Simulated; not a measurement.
# Simulated STM of Co(0001)-(2x1)-Ag surface alloy, part 2 of 3

Aim: Tersoff-Hamann images and vacuum spectra of Co(0001)-(2x1)-Ag surface alloy.

Plane-wave DFT, PBE-D3(BJ), built-in PAW (the session's first sound run).

So far, work function, upper face (eV): step 2 (relaxing the slab) 4.85.

## Step 3: Images and spectra

This step: plane-wave DFT, PBE-D3(BJ), built-in PAW; Tersoff-Hamann images.

In the Tersoff-Hamann model the current follows the density of the states between the Fermi level and the bias, at the tip's place. That density is a faint tail, so the mesh is dense, empty bands are added and converged tightly, and narrow windows give the spectrum.

File input.yaml:

```yaml
crystal:
  lattice:
    - [5.02, 0.0, 0.0]
    - [1.255, 2.1737237635, 0.0]
    - [0.0, 0.0, 23.71083]
  atoms:
    - { symbol: Co, position: [0.33333333, 0.66666667, 0.3584859746], spin: 1.7 }
    - { symbol: Co, position: [0.83333333, 0.66666667, 0.3584859746], spin: 1.7 }
    - { symbol: Co, position: [0.0, 0.0, 0.444337461], spin: 1.7 }
    - { symbol: Co, position: [0.5, 0.0, 0.444337461], spin: 1.7 }
    - { symbol: Co, position: [0.3425085025, 0.6568282137, 0.5283074584], spin: 1.7 }
    - { symbol: Co, position: [0.83081214, 0.6684505372, 0.5270128655], spin: 1.7 }
    - { symbol: Co, position: [-0.0005695705, 0.0002018335, 0.6063607955], spin: 1.7 }
    - { symbol: Ag, position: [0.4995992614, -2.19433e-05, 0.6325394449] }
magnetization:
  spin_polarized: true
kpoints:
  mp_grid: { grid: [18, 30, 1] }
hamiltonian:
  xc: pbe
  dispersion: d3bj
scf:
  occupations: { method: fermi_dirac, width: 0.05 }
  convergence: { dr2_threshold: 1.0e-09 }
  n_extra_bands: 18
efield:
  axis: 3
  dipole_correction: true
  ramp_position: 0.97
  ramp_width: 0.06
output:
  band_densities:
    - { e_range: [-0.1, 0] }
    - { e_range: [-0.5, 0] }
    - { e_range: [-1.0, 0] }
    - { e_range: [0, 0.1] }
    - { e_range: [0, 0.5] }
    - { e_range: [0, 1.0] }
    - { e_range: [-2.0, -1.8] }
    - { e_range: [-1.8, -1.6] }
    - { e_range: [-1.6, -1.4] }
    - { e_range: [-1.4, -1.2] }
    - { e_range: [-1.2, -1.0] }
    - { e_range: [-1.0, -0.8] }
    - { e_range: [-0.8, -0.6] }
    - { e_range: [-0.6, -0.4] }
    - { e_range: [-0.4, -0.2] }
    - { e_range: [-0.2, 0.0] }
    - { e_range: [0.0, 0.2] }
    - { e_range: [0.2, 0.4] }
    - { e_range: [0.4, 0.6] }
    - { e_range: [0.6, 0.8] }
    - { e_range: [0.8, 1.0] }
    - { e_range: [1.0, 1.2] }
    - { e_range: [1.2, 1.4] }
    - { e_range: [1.4, 1.6] }
    - { e_range: [1.6, 1.8] }
    - { e_range: [1.8, 2.0] }
  band_residual_tolerance: 0.0001
  dos: { projected: true, e_range: [-5, 4] }
  write_potential: true
  write_density: true
  volumetric_format: npy
```

Run with:

```bash
$ dft run input.yaml --threads 4 --pin off --max-ram 6144MiB --backend cpu --events-out ev --progress --plain --runs-dir out
```

Numbers of over 12 decimals in the logs are rounded to 6 here.

What it wrote:

```text
Warning: the band count 87 (scf.n_extra_bands) hosts the net moment |M| = 11.9000 μB (N_el = 138) but caps the reachable moment at 2·n_bands − N_el = 36.0000 μB, below the 90 bands that the automatic rule leaves for it — a moment growing past the seed, or the majority channel's smearing tail, pins there with fewer empty majority states than that count leaves; raise or omit scf.n_extra_bands unless the cap is intended
[...]
Crystal: 8 atoms, lattice volume = 258.735 Å³
Basis set: ecut = 420 eV, 5085 PW (Γ)
Bands: 87, of which v1, the nominal top of the filled ones, is band 69 counted from 1 (68 counted from 0)
Symmetry: 1 space group operations
k-points: 272 of 540 (time reversal used)
[...]
Starting moments: Σ|m| = 11.9 μB on 7 of 8 sites
[...]
SCF iter   1: F=—  HF=-43469.757423 eV  |F-HF|=—  |Δ(HF+E_count)|=         —  Δρ=5.35e-2 (↑2.86e-2 ↓5.35e-2)  dr2=4.90e1  dr2_m=2.08e0  M=12.592 μB ∫|m|=12.963 μB  β_m=1.00  ethr=3.10e-3  p=0.000 e·Å  D=2.15e-7 V/Å  ΔV_dip=-0.00 eV  dr2_dipole=9.86e0  V_vac-E_F(+/−)=6.92/6.92 eV  ⟨swp⟩=15.7  Hψ=270097  notcnv=0  defer=782
[...]
SCF iter  17: F=-43472.829968 eV  HF=-43472.829968 eV  |F-HF|=3.35e-10  |Δ(HF+E_count)|=   1.27e-9  Δρ=3.99e-7 (↑2.51e-7 ↓3.99e-7)  dr2=6.41e-10  dr2_m=3.86e-11  M=11.785 μB ∫|m|=13.057 μB  ethr=1.00e-12  p=0.007 e·Å  D=5.05e-3 V/Å  ΔV_dip=-0.12 eV  dr2_dipole=1.91e-16  V_vac-E_F(+/−)=4.87/4.99 eV  ⟨swp⟩=19.7  Hψ=218341  notcnv=0
SCF 1 converged in 17 iterations: F = -43472.829968 eV  dr2 = 6.41e-10
[...]
WARN: The input density's exchange-correlation potential varies sharply where the density is thin. Do not read a vacuum level from v_tot or v_xc, or from such a field of the output density. On a cell that repeats whose density bears no net charge and no dipole along the vacuum's axis use v_es (v_loc + v_h of the components); under efield.dipole_correction with no amplitude use v_es + v_field, which holds any external [...]
NSCF: frozen V_eff on 92 k-points
efield: sawtooth ramp at fractional position 0.9700 (kept from the solve that this one continues, or follows in the run), width 0.0600; the density the first Hamiltonian is built on has a dipole p = 0.007 e·Å; the dipole correction subtracts the counter field D = 5.05e-3 V/Å, which shifts the + side's vacuum level by -0.12 eV against the − side's; the planar-averaged density in the ramp window peaks in size at 8.8e-6 e/Å³
SCF converged after 17 iterations
the last check of whether an eigenvalue changes by more than its tolerance under the output density was not made (no_room)
Magnetization: 11.7854 μB (74.8927 up, 63.1073 down)
Absolute magnetization: 13.0609 μB (∫|ρ↑−ρ↓|, with the PAW one-centre terms)
[...]
Per-site moments (μB) at R_I (Å): [(1.821307, 1.030734), (1.820739, 1.030734), (1.743708, 1.006549), (1.713095, 1.002907), (1.733982, 0.980479), (1.685641, 0.980480), (1.744622, 0.980479), (0.031094, 1.035375)]
Free energy (F): -43472.829968 eV
[...]
Internal energy: -43472.758721 eV  (E = F + TS)
E sigma→0 (E₀):  -43472.794345 eV
Entropy (-TS):   -0.071247 eV (-8.906 meV/atom)
Fermi energy:    3.570506 eV
Dipole field:    D = 0.005052 V/Å  (p = 0.007224 e·Å, saw-weighted, corrected)
Work function:   Φ+ = 4.8662 eV   Φ− = 4.9860 eV
[...]
--- Band table (eV; the first three rows and the last of 544) ---
  k-point 0 ↑: bands = [... 65 lower, 2.2317, 2.2369, 2.3900, 2.4195, 2.5704, 2.6199, 2.6624, 2.7865, ... 14 higher]
  k-point 1 ↑: bands = [... 65 lower, 2.2057, 2.2737, 2.3170, 2.4118, 2.5481, 2.5973, 2.7143, 2.7729, ... 14 higher]
  k-point 2 ↑: bands = [... 65 lower, 2.1173, 2.2358, 2.2734, 2.3859, 2.4935, 2.5885, 2.6620, 2.6850, ... 14 higher]
  k-point 271 ↓: bands = [... 65 lower, 4.1869, 4.2106, 4.4689, 4.4883, 4.6698, 4.7549, 4.7573, 5.7841, ... 14 higher]
--- Band densities, each state counted as filled ---
  window                                       electrons  max residual (eV)  cut levels
  e_range: [-0.1, 0]                 0.129630 + 0.705556             4.2e-6           0
  e_range: [-0.5, 0]                 0.690741 + 3.403704             4.2e-6           0
  e_range: [-1, 0]                   4.690741 + 8.583333             4.2e-6           0
  e_range: [0, 0.1]                  0.146296 + 0.868519             9.1e-6           0
  e_range: [0, 0.5]                  0.661111 + 3.533333             4.7e-5           0
  e_range: [0, 1]                    1.298148 + 8.729630             5.0e-5           0
  e_range: [-2, -1.8]                1.800000 + 1.142593             3.0e-6           0
  e_range: [-1.8, -1.6]              2.257407 + 1.085185             3.1e-6           0
  e_range: [-1.6, -1.4]              1.896296 + 1.327778             3.1e-6           0
  e_range: [-1.4, -1.2]              1.992593 + 1.750000             3.1e-6           0
  e_range: [-1.2, -1]                2.068519 + 1.512963             3.1e-6           0
  e_range: [-1, -0.8]                2.300000 + 2.361111             3.0e-6           0
  e_range: [-0.8, -0.6]              1.537037 + 1.905556             2.9e-6           0
  e_range: [-0.6, -0.4]              0.344444 + 1.653704             3.0e-6           0
  e_range: [-0.4, -0.2]              0.261111 + 1.338889             3.1e-6           0
  e_range: [-0.2, 0]                 0.248148 + 1.324074             4.2e-6           0
  e_range: [0, 0.2]                  0.261111 + 1.574074             9.1e-6           0
  e_range: [0.2, 0.4]                0.211111 + 1.212963             9.8e-6           0
  e_range: [0.4, 0.6]                0.300000 + 1.590741             4.9e-5           0
  e_range: [0.6, 0.8]                0.181481 + 2.190741             5.0e-5           0
  e_range: [0.8, 1]                  0.344444 + 2.161111             4.9e-5           0
  e_range: [1, 1.2]                  0.248148 + 2.485185             3.9e-5           0
  e_range: [1.2, 1.4]                0.214815 + 0.683333             4.1e-5           0
  e_range: [1.4, 1.6]                0.268519 + 0.414815             3.5e-5           0
  e_range: [1.6, 1.8]                0.231481 + 0.403704             3.3e-5           0
  e_range: [1.8, 2]                  0.203704 + 0.392593             3.5e-5           0
```

Elapsed: 8.9 min, on 4 threads of Intel Xeon Platinum 8488C (Sapphire Rapids), shared host; peak memory 5.3 GiB; 34 min of CPU time.

Numbers from this step:

| Item | Value |
| --- | --- |
| energy at zero smearing | -43472.7943 eV |
| total moment | 11.79 μB |
| site moments | 1.821, 1.821, 1.744, 1.713, 1.734, 1.686, 1.745, 0.03109 μB |
| work function, upper face | 4.866 eV |
| work function, lower face | 4.986 eV |
| dipole along the normal | 0.007224 e·Å |
| decay constant at -0.1 V | 1.187 Å⁻¹ |
| decay constant at -0.5 V | 1.169 Å⁻¹ |
| decay constant at -1 V | 1.188 Å⁻¹ |
| decay constant at +0.1 V | 1.144 Å⁻¹ |
| decay constant at +0.5 V | 1.125 Å⁻¹ |
| decay constant at +1 V | 1.104 Å⁻¹ |
| step between the vacuum levels | -0.1198 eV |

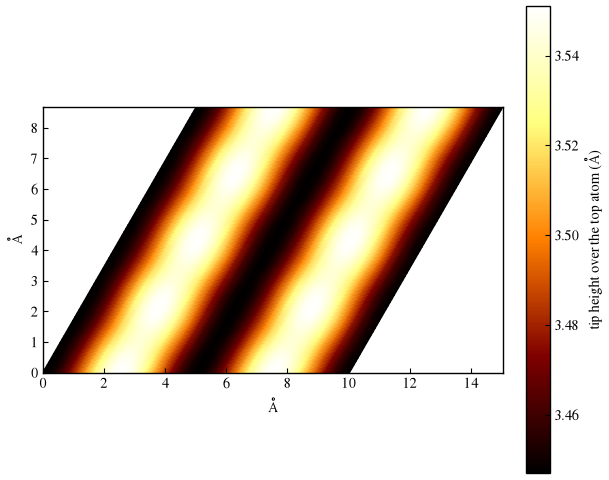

Tip height over the top atom over a1 and a2. Constant current at the density 4.811e-05 e/Å^3, sample bias +0.5 V, tip polarisation 0.4 along the up spin. The cell is repeated, with its origin at the lower left corner.

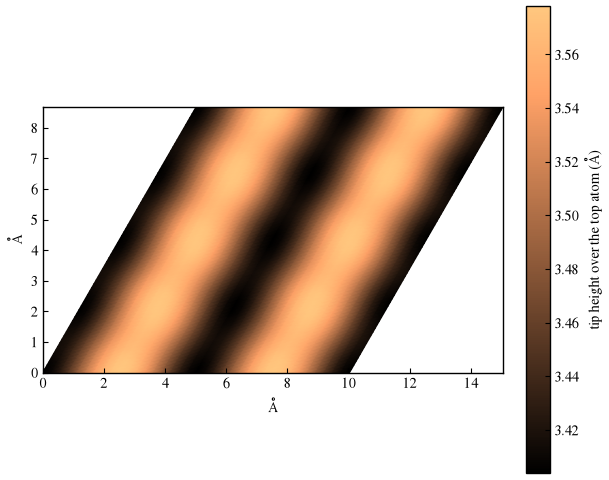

Tip height over the top atom over a1 and a2. Constant current at the density 5.722e-06 e/Å^3, sample bias -0.1 V, tip polarisation 0.4 along the up spin. The cell is repeated, with its origin at the lower left corner.

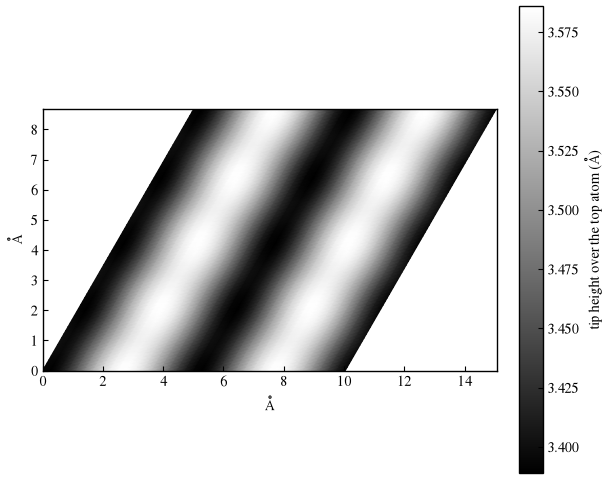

Tip height over the top atom over a1 and a2. Constant current at the density 5.732e-05 e/Å^3, sample bias -0.5 V. The cell is repeated, with its origin at the lower left corner.

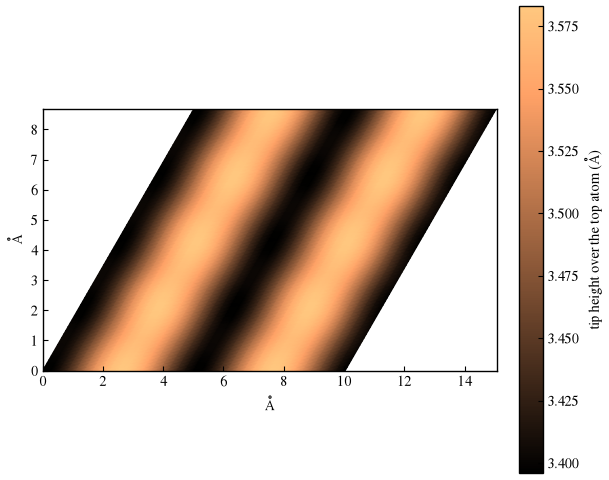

Tip height over the top atom over a1 and a2. Constant current at the density 8.074e-05 e/Å^3, sample bias -1 V, tip polarisation 0.4 along the up spin. The cell is repeated, with its origin at the lower left corner.

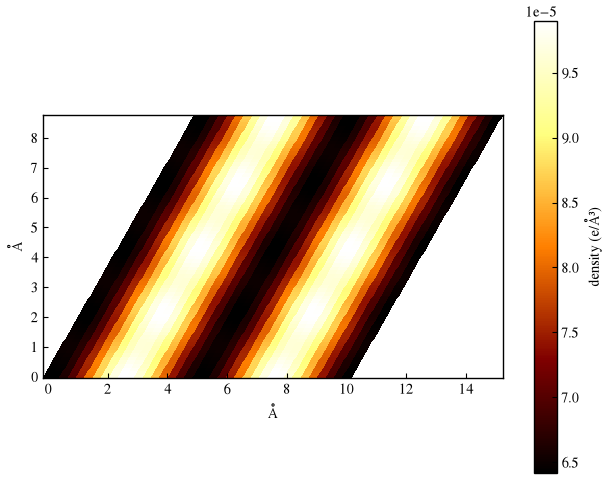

Density over a1 and a2. Constant height 3.5 Å over the top atom, sample bias -1 V, tip polarisation 0.4 along the up spin. The cell is repeated, with its origin at the lower left corner.

Local density of states 4 A over the top atom against energy, zero at the Fermi level; values in e/(Å³ eV):

| energy (eV) | mean over the cell | over Ag (atom 8) | over Co (atom 7) |
| --- | --- | --- | --- |
| -1.90 | 5.4e-6 | 7.6e-6 | 3.3e-6 |
| -1.70 | 8.4e-6 | 1.2e-5 | 5.2e-6 |
| -1.50 | 1.1e-5 | 1.3e-5 | 8.6e-6 |
| -1.30 | 6.6e-6 | 8.1e-6 | 5.1e-6 |
| -1.10 | 1.5e-5 | 1.8e-5 | 1.2e-5 |
| -0.90 | 1.7e-5 | 2.0e-5 | 1.4e-5 |
| -0.70 | 2.4e-5 | 2.9e-5 | 1.9e-5 |
| -0.50 | 3.9e-5 | 4.5e-5 | 3.3e-5 |
| -0.30 | 3.8e-5 | 4.4e-5 | 3.2e-5 |
| -0.10 | 3.1e-5 | 3.6e-5 | 2.6e-5 |
| -0.05 | 1.8e-5 | 2.2e-5 | 1.5e-5 |
| 0.05 | 3.0e-5 | 3.4e-5 | 2.7e-5 |
| 0.10 | 2.5e-5 | 2.7e-5 | 2.2e-5 |
| 0.30 | 2.5e-5 | 2.7e-5 | 2.4e-5 |
| 0.50 | 4.2e-5 | 4.6e-5 | 4.0e-5 |
| 0.70 | 4.2e-5 | 4.9e-5 | 3.5e-5 |
| 0.90 | 4.7e-5 | 5.4e-5 | 4.0e-5 |
| 1.10 | 4.5e-5 | 5.4e-5 | 3.6e-5 |
| 1.30 | 5.9e-5 | 6.8e-5 | 5.0e-5 |
| 1.50 | 6.2e-5 | 7.3e-5 | 5.1e-5 |
| 1.70 | 8.1e-5 | 1.0e-4 | 6.1e-5 |
| 1.90 | 8.7e-5 | 1.1e-4 | 6.1e-5 |

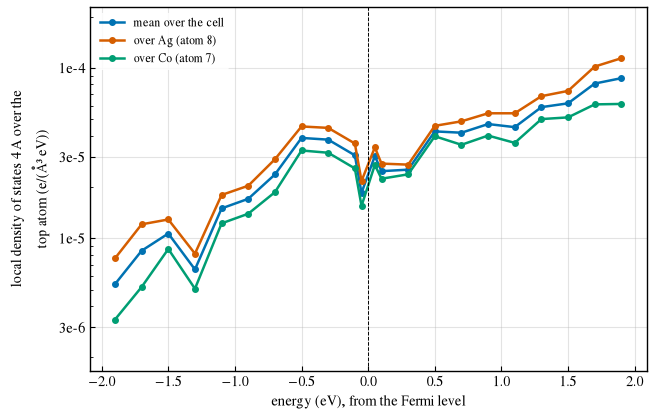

Local density of states 4 A over the top atom against energy.

The spin polarisation of the vacuum states at 4 A by energy, zero at the Fermi level:

| energy (eV) | mean over the cell | over Ag (atom 8) | over Co (atom 7) |
| --- | --- | --- | --- |
| -1.90 | -0.0128 | 0.0812 | -0.210 |
| -1.70 | 0.293 | 0.209 | 0.486 |
| -1.50 | 0.192 | 0.126 | 0.296 |
| -1.30 | -0.358 | -0.367 | -0.332 |
| -1.10 | 0.375 | 0.391 | 0.364 |
| -0.90 | -0.0150 | -0.0647 | 0.0617 |
| -0.70 | -0.425 | -0.462 | -0.367 |
| -0.50 | -0.570 | -0.584 | -0.550 |
| -0.30 | -0.445 | -0.448 | -0.437 |
| -0.10 | -0.399 | -0.406 | -0.387 |
| -0.05 | -0.117 | -0.138 | -0.0877 |
| 0.05 | 0.367 | 0.387 | 0.344 |
| 0.10 | 0.365 | 0.390 | 0.338 |
| 0.30 | 0.287 | 0.321 | 0.248 |
| 0.50 | -0.143 | -0.0988 | -0.197 |
| 0.70 | 0.250 | 0.293 | 0.187 |
| 0.90 | 0.218 | 0.257 | 0.162 |
| 1.10 | 0.157 | 0.154 | 0.159 |
| 1.30 | 0.121 | 0.131 | 0.107 |
| 1.50 | 0.0680 | 0.0976 | 0.0270 |
| 1.70 | -0.0293 | -0.0389 | -0.0142 |
| 1.90 | 0.0121 | 0.0479 | -0.0511 |

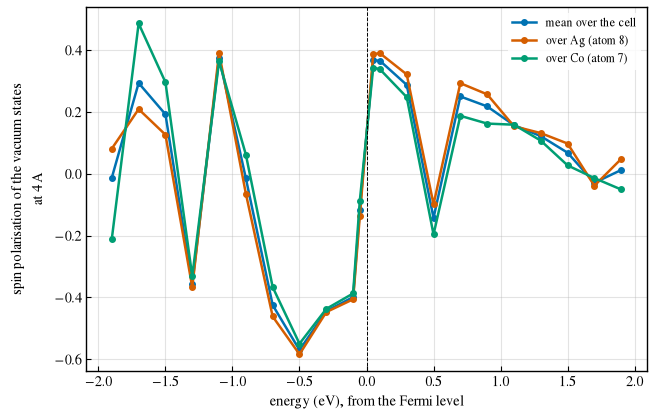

Spin polarisation of the vacuum states at 4 A against energy.

States from -0.1 to 0 eV. Planar mean of the window's density against height over the top atom:

| height over the top atom (Å) | planar mean of the window's density (e/Å³) |
| --- | --- |
| 1.50 | 5.0e-4 |
| 1.75 | 3.0e-4 |
| 2.00 | 1.8e-4 |
| 2.25 | 1.0e-4 |
| 2.50 | 6.0e-5 |
| 2.75 | 3.4e-5 |
| 3.00 | 1.9e-5 |
| 3.25 | 1.1e-5 |
| 3.50 | 6.0e-6 |
| 3.75 | 3.3e-6 |
| 4.00 | 1.8e-6 |
| 4.25 | 1.0e-6 |
| 4.50 | 5.6e-7 |
| 4.75 | 3.1e-7 |
| 5.00 | 1.7e-7 |
| 5.25 | 9.1e-8 |
| 5.50 | 5.0e-8 |
| 5.75 | 2.7e-8 |
| 6.00 | 1.5e-8 |
| 6.25 | 8.1e-9 |
| 6.50 | 4.5e-9 |
| 6.75 | 2.4e-9 |
| 7.00 | 1.3e-9 |

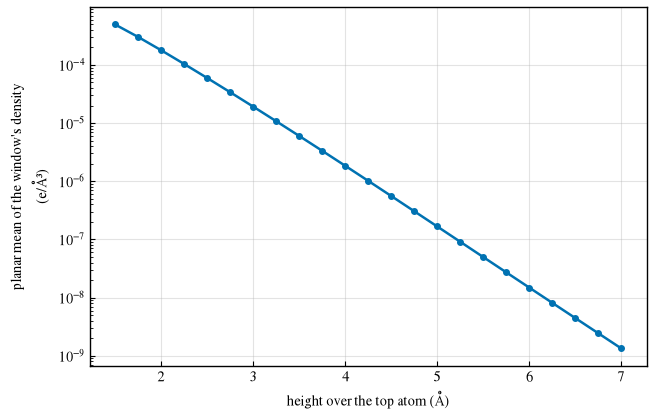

Planar mean of the window's density, plotted against height over the top atom.

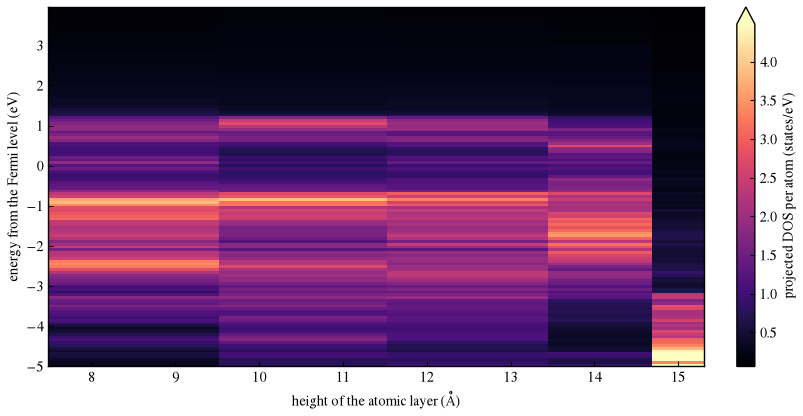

Projected DOS per atom over height of the atomic layer and energy from the Fermi level. Layers: Co2 Co2 Co2 Co Ag from below.

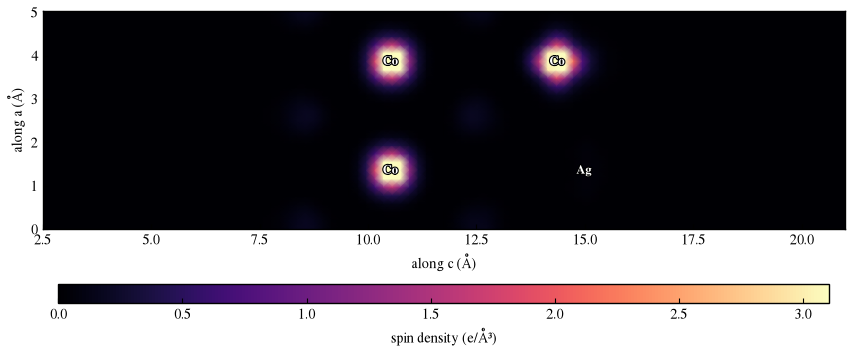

Spin density in the ca plane at fractional y = 0.000, with atoms of Co and Ag within 0.2 Å of it. The map starts off the cell's origin, so that atoms lie inside it. The far vacuum is left out of the map.

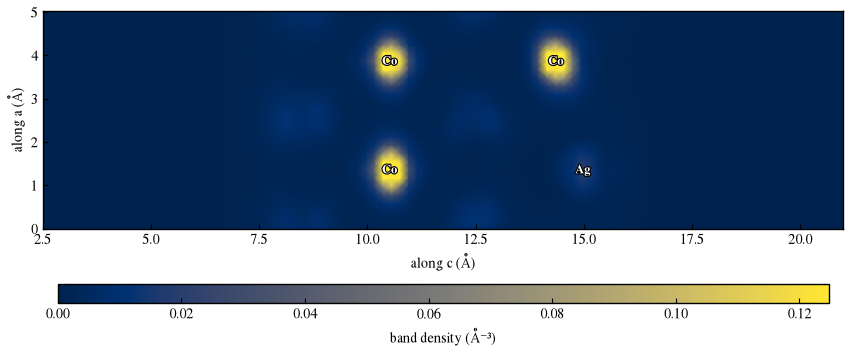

Band density in the ca plane at fractional y = 0.000, with atoms of Co and Ag within 0.2 Å of it. The map starts off the cell's origin, so that atoms lie inside it. The far vacuum is left out of the map.

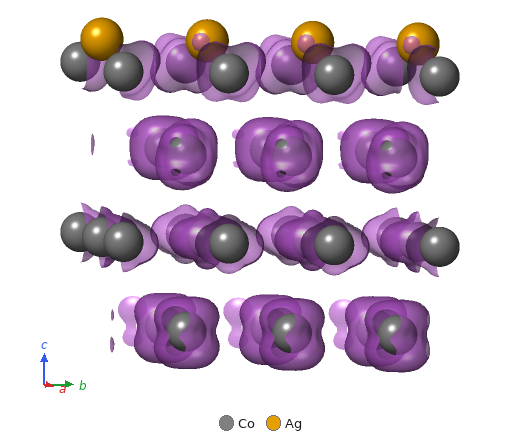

Surface of band density = 0.01 Å⁻³, which holds about 70 % of the integral of its size. 1×3×1 cells are drawn.

(Continued in part 3 of 3.)

[Logs are printed without paths, hosts, clocks, repeated set-up lines and the standing remarks that a program may print on its own settings, such as how far it seeks lower states.]

[Hosts, paths, dates, database ids (printed as entryN), source tags and the programs' standing remarks are cut or masked in the printed files.]
